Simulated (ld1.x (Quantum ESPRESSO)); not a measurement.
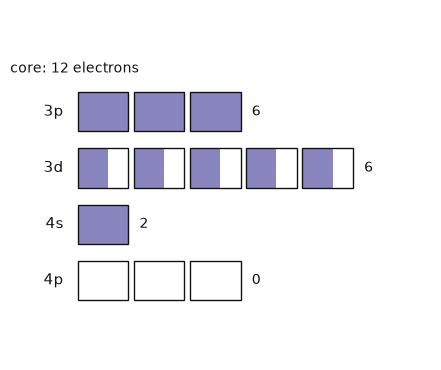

The valence shells of the reference configuration: a box for each of the 2l + 1 orbitals, shaded by the share of the shell that is filled, with the electron count at the right.

# Pseudopotential generation for Fe (part 1 of 2)

System: iron (Fe, Z = 26), core [Ne] 3s2, reference valence 3p6 3d6 4s2 4p0, valence charge 14.
Method: TM potential, LDA (PZ), scalar-relativistic, made with ld1.x (Quantum ESPRESSO) 7.5.

Input:
```
 &input
   title='Fe', zed=26., rel=1, dft='PZ', iswitch=3,
   config='[Ar] 3d6 4s2 4p0',
   nld=3, rlderiv=2.05, eminld=-6.0, emaxld=5.0, deld=0.02
 /
 &inputp
   pseudotype=2, tm=.true., lloc=-2, rcloc=0.80,
   nlcc=.true.,
   file_pseudopw='Fe.UPF', file_wfcaegen='ae.wfc', file_wfcncgen='nc.wfc', file_beta='beta', file_chi='chi'
 /
3
4S  1  0   2.00   0.00  1.90  1.90  0.0
3P  2  1   6.00   0.00  1.00  1.00  0.0
3D  3  2   6.00   0.00  0.80  0.80  0.0
 &test
   configts(1)='3p6 3d6 4s2 4p0'
 /
```

Input of the test run:
```
 &input
   title='Fe', zed=26., rel=1, dft='PZ', iswitch=2,
   config='[Ar] 3d6 4s2 4p0'
 /
 &test
   file_pseudo='Fe.UPF', nconf=10,
   configts(1)='3p6 3d6 4s2 4p0',
   configts(2)='3p6 3d6 4s1 4p0',
   configts(3)='3p6 3d6 4s0 4p0',
   configts(4)='3p6 3d5 4s0 4p0',
   configts(5)='3p6 3d7 4s1 4p0',
   configts(6)='3p6 3d5 4s2 4p1',
   configts(7)='3p6 3d4 4s0 4p0',
   configts(8)='3p6 3d7 4s0 4p0',
   configts(9)='3p6 3d6 4s2 4p0', lsdts(9)=1,
   configts(10)='3p6 3d6 4s1 4p0', lsdts(10)=1
 /
```

Hardware: 1 CPU thread, shared host.

Launched with:
```bash
ld1.x < Fe.in > Fe.out
```

The program's output:
```
     Program LD1 v.7.5
     --------------------------- All-electron run ----------------------------

     Fe
     scalar relativistic calculation

     atomic number is 26.00
     dft =PZ   lsd =0 sic =0 latt =0  beta=0.20 tr2=1.0E-14
     Exchange-correlation= PZ
                           (   1   1   0   0   0   0   0)
     mesh =1191 r(mesh) = 101.18024 a.u. xmin = -7.00 dx = 0.01250
     1 Ry =  13.60569312 eV, c = 137.03599908

     n l     nl                  e(Ry)          e(Ha)          e(eV)
     1 0     1S 1( 2.00)      -513.2623      -256.6312     -6983.2895
     2 0     2S 1( 2.00)       -60.1147       -30.0574      -817.9028
     2 1     2P 1( 6.00)       -51.3023       -25.6511      -698.0030
     3 0     3S 1( 2.00)        -6.8730        -3.4365       -93.5114
     3 1     3P 1( 6.00)        -4.4045        -2.2023       -59.9266
     3 2     3D 1( 6.00)        -0.5696        -0.2848        -7.7505
     4 0     4S 1( 2.00)        -0.4034        -0.2017        -5.4888
     4 1     4P 1( 0.00)        -0.1055        -0.0528        -1.4354

     final scf error:  3.0E-15 reached in  27 iterations

     Etot =   -2540.370445 Ry,   -1270.185223 Ha,  -34563.500698 eV

     Ekin =    2569.564854 Ry,    1284.782427 Ha,   34960.710863 eV
     Encl =   -6079.342635 Ry,   -3039.671318 Ha,  -82713.670284 eV
     Eh   =    1075.877443 Ry,     537.938722 Ha,   14638.058333 eV
     Exc  =    -106.470108 Ry,     -53.235054 Ha,   -1448.599610 eV

     normalization and overlap integrals

     s(1S/1S) =  1.000000  <r> =   0.0586  <r2> =    0.0046  r(max) =   0.0385
     s(2S/2S) =  1.000000  <r> =   0.2676  <r2> =    0.0845  r(max) =   0.2241
     s(2P/2P) =  1.000000  <r> =   0.2358  <r2> =    0.0684  r(max) =   0.1790
     s(3S/3S) =  1.000000  <r> =   0.8122  <r2> =    0.7625  r(max) =   0.6990
     s(3P/3P) =  1.000000  <r> =   0.8587  <r2> =    0.8715  r(max) =   0.7167
     s(3D/3D) =  1.000000  <r> =   1.1407  <r2> =    1.7632  r(max) =   0.7078
     s(4S/4S) =  1.000000  <r> =   2.9632  <r2> =   10.2249  r(max) =   2.3795
     s(4P/4P) =  1.000000  <r> =   4.3255  <r2> =   22.4724  r(max) =   3.2933

     ------------------------ End of All-electron run ------------------------

     --------------------- Generating NC pseudopotential ---------------------

      Generating local potential from pseudized AE potential:
      Matching radius rcloc =   0.8000
      Enforcing V''(0)=0 (lloc=-2)

      Local pseudo, rcloc= 0.792 Estimated cut-off energy=    49.17 Ry

      Computing core charge for nlcc:

       r > 0.40 : true rho core
       r < 0.40 : rho core = a sin(br)/r    a=  43.01  b=   6.50

      Integrated core pseudo-charge :   5.42

      Wfc   4S  rcut= 1.900  Using Troullier-Martins method

      Wfc   3P  rcut= 0.992  Using Troullier-Martins method

      Wfc   3D  rcut= 0.792  Using Troullier-Martins method

     ------------------- End of pseudopotential generation -------------------

     --------------------------- All-electron run ----------------------------

     Fe
     scalar relativistic calculation

     atomic number is 26.00
     dft =PZ   lsd =0 sic =0 latt =0  beta=0.20 tr2=1.0E-14
     Exchange-correlation= PZ
                           (   1   1   0   0   0   0   0)
     mesh =1191 r(mesh) = 101.18024 a.u. xmin = -7.00 dx = 0.01250
     1 Ry =  13.60569312 eV, c = 137.03599908

     n l     nl                  e(Ry)          e(Ha)          e(eV)
     1 0     1S 1( 2.00)      -513.2623      -256.6312     -6983.2895
     2 0     2S 1( 2.00)       -60.1147       -30.0574      -817.9028
     2 1     2P 1( 6.00)       -51.3023       -25.6511      -698.0030
     3 0     3S 1( 2.00)        -6.8730        -3.4365       -93.5114
     3 1     3P 1( 6.00)        -4.4045        -2.2023       -59.9266
     3 2     3D 1( 6.00)        -0.5696        -0.2848        -7.7505
     4 0     4S 1( 2.00)        -0.4034        -0.2017        -5.4888
     4 1     4P 1( 0.00)        -0.1055        -0.0528        -1.4354

     final scf error:  3.0E-15 reached in  27 iterations

     Etot =   -2540.370445 Ry,   -1270.185223 Ha,  -34563.500698 eV

     Ekin =    2569.564854 Ry,    1284.782427 Ha,   34960.710863 eV
     Encl =   -6079.342635 Ry,   -3039.671318 Ha,  -82713.670284 eV
     Eh   =    1075.877443 Ry,     537.938722 Ha,   14638.058333 eV
     Exc  =    -106.470108 Ry,     -53.235054 Ha,   -1448.599610 eV

     normalization and overlap integrals

     s(1S/1S) =  1.000000  <r> =   0.0586  <r2> =    0.0046  r(max) =   0.0385
     s(2S/2S) =  1.000000  <r> =   0.2676  <r2> =    0.0845  r(max) =   0.2241
     s(2P/2P) =  1.000000  <r> =   0.2358  <r2> =    0.0684  r(max) =   0.1790
     s(3S/3S) =  1.000000  <r> =   0.8122  <r2> =    0.7625  r(max) =   0.6990
     s(3P/3P) =  1.000000  <r> =   0.8587  <r2> =    0.8715  r(max) =   0.7167
     s(3D/3D) =  1.000000  <r> =   1.1407  <r2> =    1.7632  r(max) =   0.7078
     s(4S/4S) =  1.000000  <r> =   2.9632  <r2> =   10.2249  r(max) =   2.3795
     s(4P/4P) =  1.000000  <r> =   4.3255  <r2> =   22.4724  r(max) =   3.2933

     ------------------------ End of All-electron run ------------------------

     Computing logarithmic derivative in   2.06096
     Computing logarithmic derivative in   2.06096
     Computing the partial wave expansion
     R is outside the sphere for l=    0 j= 0.00
     R is outside the sphere for l=    1 j= 0.00
     R is outside the sphere for l=    2 j= 0.00

     ---------------------- Testing the pseudopotential ----------------------

     Fe
     scalar relativistic calculation

     atomic number is 26.00   valence charge is 14.00
     dft =PZ   lsd =0 sic =0 latt =0  beta=0.20 tr2=1.0E-14
     mesh =1191 r(mesh) = 101.18024 xmin = -7.00 dx = 0.01250

     n l     nl             e AE (Ry)        e PS (Ry)    De AE-PS (Ry)
     2 1     3P   1( 6.00)       -4.40452       -4.40460        0.00007
     3 2     3D   1( 6.00)       -0.56965       -0.56954       -0.00011
     1 0     4S   1( 2.00)       -0.40342       -0.40342        0.00000
     3 1     4P   1( 0.00)       -0.10550       -0.10605        0.00055

     eps = 9.6E-15  iter =  6

     Etot =   -2540.370445 Ry,   -1270.185223 Ha,  -34563.500698 eV
     Etotps =  -193.290723 Ry,     -96.645361 Ha,   -2629.854256 eV

     Ekin =     128.254785 Ry,      64.127393 Ha,    1744.995250 eV
     Encl =    -422.418123 Ry,    -211.209062 Ha,   -5747.291351 eV
     Ehrt =     153.650371 Ry,      76.825186 Ha,    2090.519802 eV
     Ecxc =     -38.491799 Ry,     -19.245900 Ha,    -523.707607 eV
     (Ecc =     -13.569490 Ry,      -6.784745 Ha,    -184.622317 eV)
     Epseu=     -14.285957 Ry,      -7.142979 Ha,    -194.370350 eV

     ---------------------- End of pseudopotential test ----------------------
```

Output of the test run (extracts):
```
     ---------------------- Testing the pseudopotential ----------------------

     Fe
     scalar relativistic calculation

     atomic number is 26.00   valence charge is 14.00
     dft =PZ   lsd =0 sic =0 latt =0  beta=0.20 tr2=1.0E-14
     mesh =1191 r(mesh) = 101.18024 xmin = -7.00 dx = 0.01250

     n l     nl             e AE (Ry)        e PS (Ry)    De AE-PS (Ry)
     2 1     3P   1( 6.00)       -4.40452       -4.40460        0.00007
     3 2     3D   1( 6.00)       -0.56965       -0.56954       -0.00011
     1 0     4S   1( 2.00)       -0.40342       -0.40342        0.00000
     3 1     4P   1( 0.00)       -0.10550       -0.10605        0.00055

     eps = 3.8E-15  iter =  6

     Etot =   -2540.370445 Ry,   -1270.185223 Ha,  -34563.500698 eV
     Etotps =  -193.290723 Ry,     -96.645361 Ha,   -2629.854258 eV

     Ekin =     128.254785 Ry,      64.127392 Ha,    1744.995245 eV
     Encl =    -422.418123 Ry,    -211.209062 Ha,   -5747.291358 eV
     Ehrt =     153.650372 Ry,      76.825186 Ha,    2090.519810 eV
     Ecxc =     -38.491799 Ry,     -19.245900 Ha,    -523.707607 eV
     (Ecc =     -13.569490 Ry,      -6.784745 Ha,    -184.622317 eV)
     Epseu=     -14.285957 Ry,      -7.142979 Ha,    -194.370348 eV

     ---------------------- End of pseudopotential test ----------------------

     ---------------------- Testing the pseudopotential ----------------------

     Fe
     scalar relativistic calculation

     atomic number is 26.00   valence charge is 14.00
     dft =PZ   lsd =0 sic =0 latt =0  beta=0.20 tr2=1.0E-14
     mesh =1191 r(mesh) = 101.18024 xmin = -7.00 dx = 0.01250

     n l     nl             e AE (Ry)        e PS (Ry)    De AE-PS (Ry)
     2 1     3P   1( 6.00)       -5.03768       -5.03319       -0.00449
     3 2     3D   1( 6.00)       -1.19594       -1.19259       -0.00335
     1 0     4S   1( 1.00)       -0.92859       -0.92952        0.00094
     3 1     4P   1( 0.00)       -0.55469       -0.55569        0.00100

     eps = 7.0E-15  iter =  7

     Etot =   -2539.710356 Ry,   -1269.855178 Ha,  -34554.519721 eV
     Etotps =  -192.630217 Ry,     -96.315109 Ha,   -2620.867626 eV
     dEtot_ae =       0.660090 Ry
     dEtot_ps =       0.660505 Ry,   Delta E=      -0.000416 Ry

     Ekin =     129.020883 Ry,      64.510441 Ha,    1755.418536 eV
     Encl =    -413.884943 Ry,    -206.942471 Ha,   -5631.191519 eV
     Ehrt =     145.239048 Ry,      72.619524 Ha,    1976.077918 eV
     Ecxc =     -38.119895 Ry,     -19.059947 Ha,    -518.647589 eV
     (Ecc =     -13.569490 Ry,      -6.784745 Ha,    -184.622317 eV)
     Epseu=     -14.885311 Ry,      -7.442655 Ha,    -202.524971 eV

     ---------------------- End of pseudopotential test ----------------------

     ---------------------- Testing the pseudopotential ----------------------

     Fe
     scalar relativistic calculation

     atomic number is 26.00   valence charge is 14.00
     dft =PZ   lsd =0 sic =0 latt =0  beta=0.20 tr2=1.0E-14
     mesh =1191 r(mesh) = 101.18024 xmin = -7.00 dx = 0.01250

     n l     nl             e AE (Ry)        e PS (Ry)    De AE-PS (Ry)
     2 1     3P   1( 6.00)       -5.76799       -5.75805       -0.00994  !
     3 2     3D   1( 6.00)       -1.91334       -1.90635       -0.00699  !
     1 0     4S   1( 0.00)       -1.49677       -1.50149        0.00472
     3 1     4P   1( 0.00)       -1.05270       -1.05564        0.00295

     eps = 2.3E-16  iter =  7

     Etot =   -2538.498203 Ry,   -1269.249101 Ha,  -34538.027538 eV
     Etotps =  -191.415577 Ry,     -95.707788 Ha,   -2604.341595 eV
     dEtot_ae =       1.872243 Ry
     dEtot_ps =       1.875146 Ry,   Delta E=      -0.002903 Ry

     Ekin =     130.116927 Ry,      65.058463 Ha,    1770.330975 eV
     Encl =    -404.114349 Ry,    -202.057174 Ha,   -5498.255818 eV
     Ehrt =     136.199721 Ry,      68.099861 Ha,    1853.091610 eV
     Ecxc =     -37.740714 Ry,     -18.870357 Ha,    -513.488579 eV
     (Ecc =     -13.569490 Ry,      -6.784745 Ha,    -184.622317 eV)
     Epseu=     -15.877161 Ry,      -7.938581 Ha,    -216.019783 eV

     ---------------------- End of pseudopotential test ----------------------

     ---------------------- Testing the pseudopotential ----------------------

     Fe
     scalar relativistic calculation

     atomic number is 26.00   valence charge is 14.00
     dft =PZ   lsd =0 sic =0 latt =0  beta=0.20 tr2=1.0E-14
     mesh =1191 r(mesh) = 101.18024 xmin = -7.00 dx = 0.01250

     n l     nl             e AE (Ry)        e PS (Ry)    De AE-PS (Ry)
     2 1     3P   1( 6.00)       -7.12183       -7.11549       -0.00634  !
     3 2     3D   1( 5.00)       -3.19807       -3.19201       -0.00606  !
     1 0     4S   1( 0.00)       -2.30301       -2.30522        0.00221
     3 1     4P   1( 0.00)       -1.76774       -1.77230        0.00455

     eps = 9.4E-16  iter =  7

     Etot =   -2535.960388 Ry,   -1267.980194 Ha,  -34503.498805 eV
     Etotps =  -188.884707 Ry,     -94.442353 Ha,   -2569.907356 eV
     dEtot_ae =       4.410058 Ry
     dEtot_ps =       4.406016 Ry,   Delta E=       0.004042 Ry

     Ekin =     124.768746 Ry,      62.384373 Ha,    1697.565269 eV
     Encl =    -383.396146 Ry,    -191.698073 Ha,   -5216.370313 eV
     Ehrt =     120.666714 Ry,      60.333357 Ha,    1641.754282 eV
     Ecxc =     -36.476239 Ry,     -18.238119 Ha,    -496.284510 eV
     (Ecc =     -13.569490 Ry,      -6.784745 Ha,    -184.622317 eV)
     Epseu=     -14.447782 Ry,      -7.223891 Ha,    -196.572084 eV

     ---------------------- End of pseudopotential test ----------------------

     ---------------------- Testing the pseudopotential ----------------------

     Fe
     scalar relativistic calculation

     atomic number is 26.00   valence charge is 14.00
     dft =PZ   lsd =0 sic =0 latt =0  beta=0.20 tr2=1.0E-14
     mesh =1191 r(mesh) = 101.18024 xmin = -7.00 dx = 0.01250

     n l     nl             e AE (Ry)        e PS (Ry)    De AE-PS (Ry)
     2 1     3P   1( 6.00)       -4.08239       -4.07729       -0.00510  !
     3 2     3D   1( 7.00)       -0.29864       -0.29627       -0.00237
     1 0     4S   1( 1.00)       -0.32898       -0.33205        0.00307
     3 1     4P   1( 0.00)       -0.07088       -0.07122        0.00034

     eps = 1.4E-15  iter = 11

     Etot =   -2540.431354 Ry,   -1270.215677 Ha,  -34564.329409 eV
     Etotps =  -193.348153 Ry,     -96.674076 Ha,   -2630.635630 eV
     dEtot_ae =      -0.060909 Ry
     dEtot_ps =      -0.057430 Ry,   Delta E=      -0.003479 Ry

     Ekin =     131.687952 Ry,      65.843976 Ha,    1791.705869 eV
     Encl =    -428.005004 Ry,    -214.002502 Ha,   -5823.304739 eV
     Ehrt =     157.601019 Ry,      78.800509 Ha,    2144.271094 eV
     Ecxc =     -38.941324 Ry,     -19.470662 Ha,    -529.823709 eV
     (Ecc =     -13.569490 Ry,      -6.784745 Ha,    -184.622317 eV)
     Epseu=     -15.690795 Ry,      -7.845398 Ha,    -213.484146 eV

     ---------------------- End of pseudopotential test ----------------------

     ---------------------- Testing the pseudopotential ----------------------

     Fe
     scalar relativistic calculation

     atomic number is 26.00   valence charge is 14.00
     dft =PZ   lsd =0 sic =0 latt =0  beta=0.20 tr2=1.0E-14
     mesh =1191 r(mesh) = 101.18024 xmin = -7.00 dx = 0.01250

     n l     nl             e AE (Ry)        e PS (Ry)    De AE-PS (Ry)
     2 1     3P   1( 6.00)       -4.94732       -4.95384        0.00652  !
     3 2     3D   1( 5.00)       -1.05394       -1.05775        0.00381
     1 0     4S   1( 2.00)       -0.56301       -0.55850       -0.00450
     3 1     4P   1( 1.00)       -0.20197       -0.20309        0.00113

     eps = 7.0E-15  iter = 12

     Etot =   -2539.719125 Ry,   -1269.859562 Ha,  -34554.639027 eV
     Etotps =  -192.638610 Ry,     -96.319305 Ha,   -2620.981809 eV
     dEtot_ae =       0.651321 Ry
     dEtot_ps =       0.652113 Ry,   Delta E=      -0.000792 Ry

     Ekin =     123.668360 Ry,      61.834180 Ha,    1682.593751 eV
     Encl =    -413.232134 Ry,    -206.616067 Ha,   -5622.309601 eV
     Ehrt =     147.142847 Ry,      73.571423 Ha,    2001.980416 eV
     Ecxc =     -37.782699 Ry,     -18.891349 Ha,    -514.059803 eV
     (Ecc =     -13.569490 Ry,      -6.784745 Ha,    -184.622317 eV)
     Epseu=     -12.434984 Ry,      -6.217492 Ha,    -169.186571 eV

     ---------------------- End of pseudopotential test ----------------------

     ---------------------- Testing the pseudopotential ----------------------

     Fe
     scalar relativistic calculation

     atomic number is 26.00   valence charge is 14.00
     dft =PZ   lsd =0 sic =0 latt =0  beta=0.20 tr2=1.0E-14
     mesh =1191 r(mesh) = 101.18024 xmin = -7.00 dx = 0.01250

     n l     nl             e AE (Ry)        e PS (Ry)    De AE-PS (Ry)
     2 1     3P   1( 6.00)       -8.66195       -8.66653        0.00457
     3 2     3D   1( 4.00)       -4.67885       -4.68048        0.00162
     1 0     4S   1( 0.00)       -3.21061       -3.62070        0.41009  !
     3 1     4P   1( 0.00)       -2.59381       -2.60305        0.00924  !

     eps = 4.3E-15  iter =  9

     Etot =   -2532.037157 Ry,   -1266.018579 Ha,  -34450.120537 eV
     Etotps =  -184.964134 Ry,     -92.482067 Ha,   -2516.565241 eV
     dEtot_ae =       8.333288 Ry
     dEtot_ps =       8.326589 Ry,   Delta E=       0.006699 Ry

     Ekin =     116.781892 Ry,      58.390946 Ha,    1588.898580 eV
     Encl =    -359.017473 Ry,    -179.508736 Ha,   -4884.681561 eV
     Ehrt =     104.290355 Ry,      52.145178 Ha,    1418.942572 eV
     Ecxc =     -34.939458 Ry,     -17.469729 Ha,    -475.375544 eV
     (Ecc =     -13.569490 Ry,      -6.784745 Ha,    -184.622317 eV)
     Epseu=     -12.079450 Ry,      -6.039725 Ha,    -164.349289 eV

     ---------------------- End of pseudopotential test ----------------------

     ---------------------- Testing the pseudopotential ----------------------

     Fe
     scalar relativistic calculation

     atomic number is 26.00   valence charge is 14.00
     dft =PZ   lsd =0 sic =0 latt =0  beta=0.20 tr2=1.0E-14
     mesh =1191 r(mesh) = 101.18024 xmin = -7.00 dx = 0.01250

     n l     nl             e AE (Ry)        e PS (Ry)    De AE-PS (Ry)
     2 1     3P   1( 6.00)       -4.65524       -4.64745       -0.00779  !
     3 2     3D   1( 7.00)       -0.86763       -0.86429       -0.00334
     1 0     4S   1( 0.00)       -0.81037       -0.81728        0.00691  !
     3 1     4P   1( 0.00)       -0.46767       -0.47022        0.00255

     eps = 2.3E-15  iter =  9

     Etot =   -2539.866303 Ry,   -1269.933151 Ha,  -34556.641492 eV
     Etotps =  -192.778305 Ry,     -96.389152 Ha,   -2622.882452 eV
     dEtot_ae =       0.504142 Ry
     dEtot_ps =       0.512418 Ry,   Delta E=      -0.008276 Ry

     Ekin =     132.967338 Ry,      66.483669 Ha,    1809.112795 eV
     Encl =    -420.462158 Ry,    -210.231079 Ha,   -5720.679097 eV
     Ehrt =     149.876129 Ry,      74.938064 Ha,    2039.168612 eV
     Ecxc =     -38.676275 Ry,     -19.338137 Ha,    -526.217524 eV
     (Ecc =     -13.569490 Ry,      -6.784745 Ha,    -184.622317 eV)
     Epseu=     -16.483338 Ry,      -8.241669 Ha,    -224.267238 eV

     ---------------------- End of pseudopotential test ----------------------
```

(Continued in part 2.) Outcome of the run: generated, with a ghost state.

The run behind this needed 1.7 s of wall time on one thread (processor not recorded).
